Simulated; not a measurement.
## RaF$_{2}$: single-point calculation

System: RaF$_{2}$ (slab, 9 atoms in the cell).
Method: DFT PBE, scalar-relativistic, plane waves, PAW, no spin polarisation.

The run did not end well. It belongs to a series of runs on one base structure; here: max iter: 5.

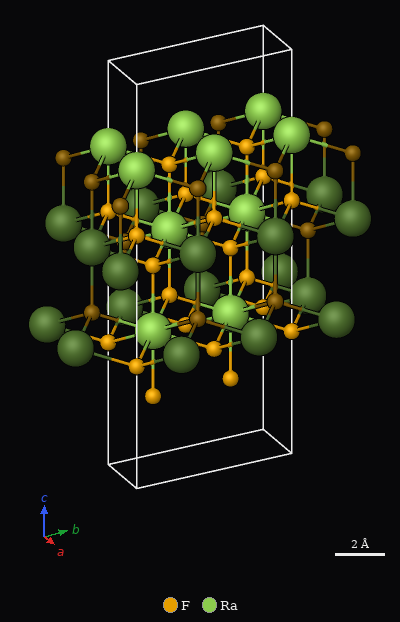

The structure (ball-and-stick view of the 1 × 2 repeat of the cell, with the vacuum cut short, seen slightly off an axis; neighbours outside the cell are drawn fainter). Near neighbours in the crystal (not all of them lie inside the picture): F has 1 Ra at 2.79 Å; F has 3 Ra at 2.79 Å; Ra has 8 F at 2.79 Å; F has 4 Ra at 2.79 Å; Ra has 4 F at 2.79 Å.

## Input
```yaml
crystal:
  lattice:
    - [4.5556714245, 0.0, 0.0]
    - [-2.2778357122, 3.9453271849, 0.0]
    - [0.0, 0.0, 25.2291478903]
  atoms:
    - { symbol: F, position: [0.6666666667, 0.3333333333, 0.2972752006] }
    - { symbol: F, position: [0.0, 0.0, 0.3709933095] }
    - { symbol: Ra, position: [0.6666666667, 0.3333333333, 0.4078523639] }
    - { symbol: F, position: [0.3333333333, 0.6666666667, 0.4447114183] }
    - { symbol: F, position: [0.6666666667, 0.3333333333, 0.5184295272] }
    - { symbol: Ra, position: [0.3333333333, 0.6666666667, 0.5552885817] }
    - { symbol: F, position: [0.0, 0.0, 0.5921476361] }
    - { symbol: F, position: [0.3333333333, 0.6666666667, 0.665865745] }
    - { symbol: Ra, position: [0.0, 0.0, 0.7027247994] }
basis:
  ecutwfc: 600
  ecutrho_ratio: 5
kpoints:
  mp_grid: { grid: [6, 6, 1] }
hamiltonian:
  xc: pbe
scf:
  occupations: { method: gaussian, width: 0.05 }
  max_iter: 5
output:
  forces: true
  stress: true
  eigenvalues: true
efield:
  axis: 3
  dipole_correction: true
  ramp_width: 0.04
```

Machine: 2 threads of Arm Neoverse V2, 24 GiB of memory available, shared host.

Run as:
```bash
dft run input.yaml --threads 2 --pin off --max-ram 5632MiB --backend cpu --events-out ev --progress --plain --runs-dir out
```

## What the program printed
```
Engine: dft, aarch64-unknown-linux-gnu
Pseudopotentials: kind: paw
Pseudopotential: F, paw, valence charge 7, recommended cutoff 420 eV (normal), F.paw
Pseudopotential: Ra, paw, valence charge 20, recommended cutoff 540 eV (normal), Ra.paw
Functional definition: PBE
  parameter kappa = 0.804
  parameter beta = 0.06672455060314922
  exchange = pbe_x(kappa = kappa, mu = beta*pi^2/3)
  correlation = pbe_c(beta = beta)
Crystal: 9 atoms, lattice volume = 453.459 Å³
Basis set: ecut = 600 eV, 15035 PW (Γ), exchange–correlation on 90×90×480 points (8 copies of the dense FFT grid, shifted against one another)
Bands: 62, of which v1, the nominal top of the filled ones, is band 51 counted from 1 (50 counted from 0)
Symmetry: 6 space group operations
Space group: P3m1 (ITA 156), of the structure as read, at distance tolerance 7.7e-5 Å
k-points: 7 of 36 (time reversal used)
Non-local potential: F, projectors of the file, l = 0: 2, l = 1: 2, l = 2: 1
Non-local potential: Ra, projectors of the file, l = 0: 3, l = 1: 3, l = 2: 3, l = 3: 3
PAW form: soft (Blöchl's): semilocal exchange-correlation on the pseudo side does not see the compensation charge
PAW one-centre angular grid: F, 110 points (default); XC on 64 Gauss nodes
PAW one-centre angular grid: Ra, 590 points (default); XC on 64 Gauss nodes
Initial density: superposition of atomic densities (neutral atoms: chi_scale 0, normalization atom)
Initial wavefunctions: pseudopotential atomic-orbital guess
Functional: x = pbe(κ = 0.804, μ = 0.2195149727645171), c = pbe(β = 0.06672455060314922)
SCF iter   1: F=—  HF=-50946.815336 eV  |F-HF|=—  |Δ(HF+E_count)|=         —  Δρ=6.84e-2  dr2=4.75e1  ethr=3.10e-3  p=0.000 e·Å  D=3.28e-8 V/Å  ΔV_dip=-0.00 eV  dr2_dipole=2.34e1  V_vac-E_F(+/−)=8.62/8.62 eV  ⟨swp⟩=12.6  Hψ=2359  notcnv=0
efield: sawtooth ramp at fractional position 0.9800 (placed from the atoms, in the widest stretch of the axis that holds none; the zero of the levels goes with the place), width 0.0400; the density the first Hamiltonian is built on has a dipole p = 0.000 e·Å; the dipole correction subtracts the counter field D = 3.28e-8 V/Å, which shifts the + side's vacuum level by -0.00 eV against the − side's; the planar-averaged density in the ramp window peaks in size at 2.0e-7 e/Å³
preconditioner: auto → Resta (q_TF=auto, 2.128 Å⁻¹)  ε∞=2.0  [insulator: Δε(μ)=6.275 eV  Ē_g=12.608 eV  σ=0.050 eV  W_gap=1.00  n_scr=82 (ndim 8)  ℏωp=12.8 eV  f_vac=0.496  D(μ)=0.00/eV (n_scr^D=0)  ε∞_Penn≈2.0  vacuum switching on, ρ_ref=1.2e-2 e/Å³]
SCF iter   2: F=—  HF=-51192.639544 eV  |F-HF|=—  |Δ(HF+E_count)|=    2.46e2  Δρ=3.69e-1  dr2=1.14e4  ethr=3.10e-3  p=3.151 e·Å  D=1.26e0 V/Å  ΔV_dip=-31.73 eV  dr2_dipole=1.08e4  V_vac-E_F(+/−)=-6.96/24.77 eV  ⟨swp⟩=22.7  Hψ=6377  notcnv=0  defer=55  recentre
preconditioner: auto → LDOS  [insulator: Δε(μ)=0.128 eV  Ē_g=10.422 eV  σ=0.050 eV  W_gap=0.61  n_scr=82 (ndim 8)  ℏωp=14.0 eV  f_vac=0.518  D(μ)=10.06/eV (n_scr^D=70)  ε∞_Penn≈2.8  β→1.0]
SCF iter   3: F=—  HF=-50945.334807 eV  |F-HF|=—  |Δ(HF+E_count)|=    2.47e2  Δρ=6.03e-2  dr2=4.32e1  ethr=3.10e-3  p=0.028 e·Å  D=1.12e-2 V/Å  ΔV_dip=-0.28 eV  dr2_dipole=2.31e1  V_vac-E_F(+/−)=8.30/8.58 eV  ⟨swp⟩=21.9  Hψ=8122  notcnv=0
SCF iter   4: F=—  HF=-50943.086988 eV  |F-HF|=—  |Δ(HF+E_count)|=    2.25e0  Δρ=5.57e-2  dr2=3.88e1  ethr=3.10e-3  p=0.159 e·Å  D=6.36e-2 V/Å  ΔV_dip=-1.61 eV  dr2_dipole=2.17e1  V_vac-E_F(+/−)=7.68/9.30 eV  ⟨swp⟩=14.1  Hψ=3436  notcnv=0
SCF iter   5: F=—  HF=-50940.166203 eV  |F-HF|=—  |Δ(HF+E_count)|=    2.92e0  Δρ=4.15e-2  dr2=3.20e1  ethr=3.10e-3  p=0.318 e·Å  D=1.27e-1 V/Å  ΔV_dip=-3.20 eV  dr2_dipole=2.04e1  V_vac-E_F(+/−)=6.37/9.58 eV  ⟨swp⟩=13.1  Hψ=3687  notcnv=0
```

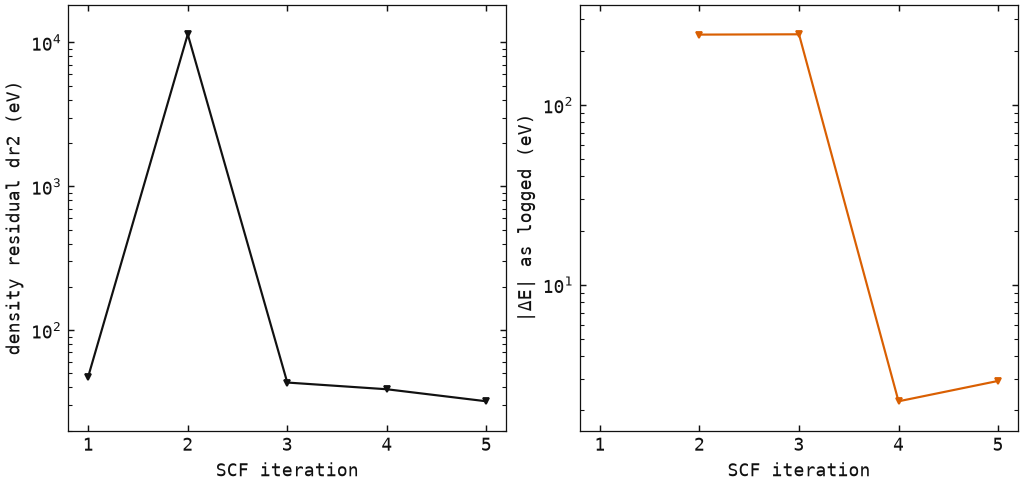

Convergence of the self-consistent field: density residual dr2 and size of the energy change against the SCF iteration. The residual wanders between about 30 and 10⁴ in the later steps with no lasting fall.

```
WARN: efield: at this solve's end the planar-averaged density reaches 9.77e-4 e/Å³ inside the ramp window [0.9404, 0.0596] (bound 1e-5 e/Å³), and -5.01e-4 e/Å³ on another of its planes; the window's nearer edge stands 6.00 Å from this solve's nearest atom along the axis. Its work functions, free energy, forces, stress, dipole, levels and responses can be off, and this figure does not tell by how much. The cell may have no vacuum along `efield.axis`. A short vacuum, a low `basis.ecutwfc` or `basis.ecutrho_ratio` and negative occupations (`scf.occupations.method`) can put density there. See the manual's quickstart, § The vacuum guard
Error: did not converge after 5 iterations: dr2 = 3.20e1 (threshold 1.00e-7), under the density mixer `msr1`, which `scf.mixing.algorithm: auto` chose by the deck's other keys (type `scf.mixing.algorithm: msr1` to keep it); raise `scf.max_iter`, which need not help a stalled SCF, or adjust the mixing (`scf.mixing`) or, under a smearing, its width (`scf.occupations.width`, in either direction: another width is another result); this SCF holds its density and magnetisation to the symmetry operations that it keeps, and cannot end on a state that breaks one of them: if the state sought breaks one, re-run with `crystal.symmetry.detect: false`, without `crystal.symmetry.time_reversal: true`, on a non-collinear deck whose state breaks time reversal, with `crystal.symmetry.time_reversal: false` beside it (there exact exchange or a DFT+U term alone can polarise the run; a magnetic state wants starting moments), where the deck allows it (that run may end on another state, and need not converge either); this run sums exchange and correlation on more points than the dense box has (`basis.xc_grid`), where a deck that converges on the dense box may not converge: try another level (where the key is left out runs that use forces, runs that use the stress, dielectric runs by a finite field, finite-displacement phonons, runs of phonons.displacement_patterns under a GGA or a meta-GGA, phonons by method: dfpt, dielectric runs by the response, runs on support functions, runs on PAW files under a meta-GGA or a hybrid on one, runs at kind: all_electron or under a hybrid on a GGA, runs under a text's formulas of a gradient, and runs on PAW files that evaluate rPW86 or Becke's exchange or LYP's correlation can take a finer level, which can go by the root key accuracy; a number is taken as typed), or, where it is served, `1`, the dense box, on which forces and the stress change with where the atoms sit on the grid; a lower level also moves a field's Born charges, by the response (dielectric, § Limitations, in the input reference) or by a finite field; under a meta-GGA, try another mixer (`scf.mixing.algorithm: anderson` or `broyden`); mind that the stability of the state on which such a run converges can go unchecked at the default of `scf.lower_state_search`; see `basis.xc_grid`, Limitations — the other mixer that `auto` picks from is left to try (`scf.mixing.algorithm: broyden`); it can need more iterations, either can converge an SCF that the other leaves open, and the two can end on different states; the input reference at `scf.mixing.algorithm` says more, and from which start to try it
```

## Outcome

- outcome: not converged
- wall time: 30 s (CPU time 59 s)
- peak memory: 1.6 GiB

## What went wrong

The run did not converge: “did not converge after 5 iterations: dr2 = 3.20e1 (threshold 1.00e-7), under the density mixer `msr1`, which `scf.mixing.algorithm: auto` chose by the deck's other keys (type `scf.mixing.algorithm: msr1` to keep it) …” Its last values aren't those of a finished run. Notes on the run: the density in the vacuum is higher than it should be, so vacuum levels may be off.
